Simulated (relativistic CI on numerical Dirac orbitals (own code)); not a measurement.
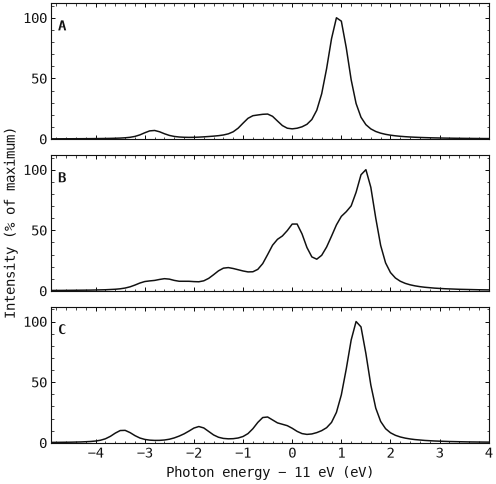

N₆,₇ X-ray absorption of Lu³⁺, [Xe] 4f¹⁴, in 3 environments. Multiplet model: relativistic Dirac–Coulomb–Breit theory, one configuration a step, Slater integrals scaled by 0.7, 300 K, Voigt broadening (Lorentzian 0.3 eV, Gaussian 0.3 eV full widths), computed with a radial Dirac CI code.

(1) a field of D4h symmetry with 10Dq = 17,750, Ds = −1,120, Dt = 120 cm⁻¹
(2) a field of Td symmetry with 10Dq = −22,350 cm⁻¹
(3) a field of Td symmetry with 10Dq = −13,450 cm⁻¹

Question: Match the spectra to the environments.

Answer: A is (3), maxima at 8.2 eV (7), 10.5 eV (21) and 11.9 eV (100); B is (1), maxima at 8.4 eV (10), 9.7 eV (19), 11.1 eV (55) and 12.5 eV (100); C is (2), maxima at 7.6 eV (10), 9.1 eV (13), 10.5 eV (21) and 12.3 eV (100) (heights in % of each maximum). The ground-state spin is S = 0.00 in all.

Limits of the model: free-ion energies, so absolute edge positions are off by a few eV from solids.
